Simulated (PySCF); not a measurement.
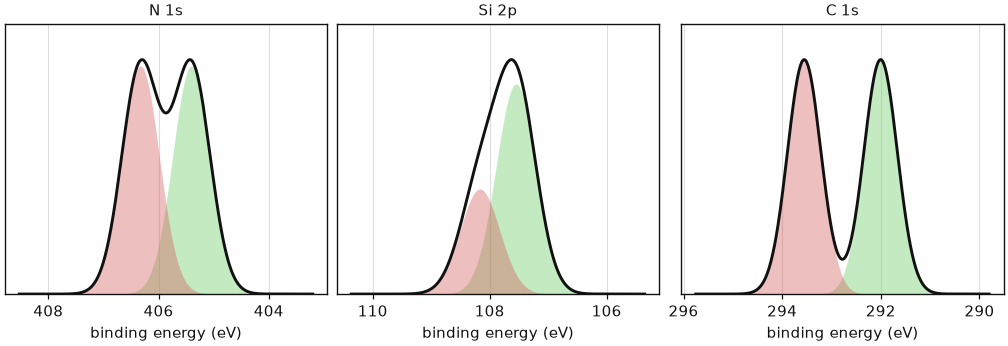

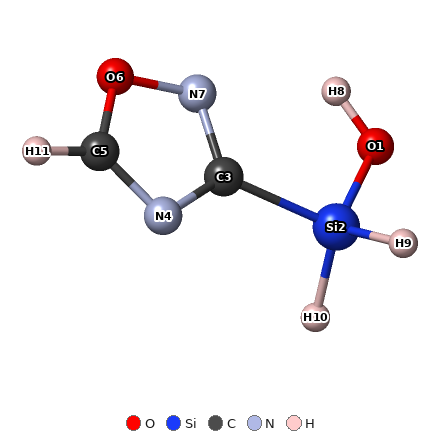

Simulated XPS of C₂H₄N₂O₂Si, SMILES O[SiH2]c1ncon1. Vertical core-electron binding energies by ΔSCF (PBE0, pcX-2 on the ionised atom, pcseg-1 elsewhere, spin-free X2C; PySCF, at a PBE0-D3(BJ)/def2-SVP geometry (no frequency check)), gas phase, against the vacuum level. One atom of each kind was ionised; within a panel, areas follow the number of like atoms and 2j + 1 (2p levels are split by first-order spin-orbit coupling, an approximation), each panel is scaled alone, Gaussians of 0.8 eV full width. Only the regions named are shown. Lines closer than the width merge in the curve.

Question: Assign the components.

Answer:
```csv
level,atoms,binding energy (eV)
N 1s,N7,406.3
N 1s,N4,405.4
Si 2p1/2,Si2,108.2
Si 2p3/2,Si2,107.5
C 1s,C5,293.6
C 1s,C3,292.0
```

Question: How large is the chemical shift across the N 1s region?

Answer: 0.9 eV, from N4 at 405.4 eV to N7 at 406.3 eV.

Note: one conformer of a flexible molecule.

Time and hardware: the PySCF run behind this (11 atoms in its input) needed 71 s on one thread of Arm Neoverse V1, with a peak memory of 0.6 GiB. The host was shared, so the time is rough.
